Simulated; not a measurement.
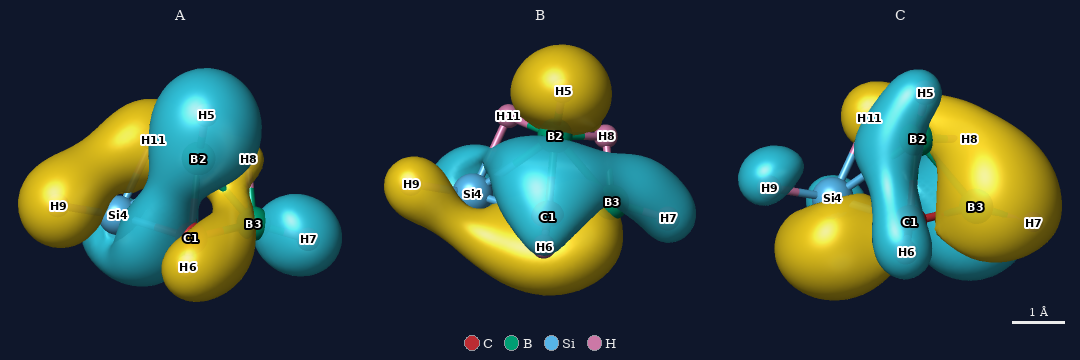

The picture shows: CH₇B₂Si (charge +1). Three frontier orbitals at ±0.08 Å⁻³ᐟ² (yellow and cyan are the two phases), in no order.

Geometry: PBE0-D3(BJ)/pcseg-1.

All numbers below come from isolated molecule in a Gaussian basis; Kohn-Sham density functional theory, functional PBE0.

Input

```
crystal:
  periodic: [false, false, false]
  atoms:
    - {symbol: C, position_ang: [-0.905230, -0.464913, 0.053494]}
    - {symbol: B, position_ang: [-0.130189, 0.721552, -0.777849]}
    - {symbol: B, position_ang: [-0.284136, -1.032787, -1.145561]}
    - {symbol: Si, position_ang: [-2.207593, 0.785648, -0.261142]}
    - {symbol: H, position_ang: [0.842711, 1.364683, -0.540409]}
    - {symbol: H, position_ang: [-0.724382, -0.838219, 1.063119]}
    - {symbol: H, position_ang: [0.186074, -1.982027, -1.676574]}
    - {symbol: H, position_ang: [0.042083, 0.059101, -1.926964]}
    - {symbol: H, position_ang: [-2.494322, 1.730122, 0.834261]}
    - {symbol: H, position_ang: [-3.182123, 0.583277, -1.350534]}
    - {symbol: H, position_ang: [-1.037510, 1.565680, -1.227960]}
basis:
  gaussian: {orbitals: def2-TZVPD}
total_charge: 1
hamiltonian: {xc: {name: PBE0}}
output: {forces: true, orbitals: {seedname: orbitals}}
```

Launched as:

```sh
dft run input.yaml --threads 2 --pin off --max-ram 4350MiB --events-out events.jsonl --progress --plain --runs-dir runs
```

Order the three orbitals by energy and name them.

A is the HOMO−1 (−15.23 eV). Its weight (Hirshfeld) is mainly on Si4 (about 20 %), B2 (about 20 %), C1 (about 15 %), H5 (about 15 %), H11 (about 5 %) and B3 (about 5 %). B is the HOMO (−14.21 eV). Its weight (Hirshfeld) is mainly on C1 (about 35 %), B2 (about 15 %), B3 (about 15 %), Si4 (about 10 %) and H5 (about 10 %). C is the LUMO (−7.46 eV). It lies mainly on B3 (about 45 %), Si4 (about 15 %), C1 (about 10 %) and B2 (about 10 %).

What is the HOMO–LUMO gap?

6.75 eV between the orbital energies.

The run behind this (11 atoms in its input) needed 3.6 s (wall time) on 2 threads of Intel Xeon 6975P-C (Granite Rapids). The host was shared, and the program was a development build.
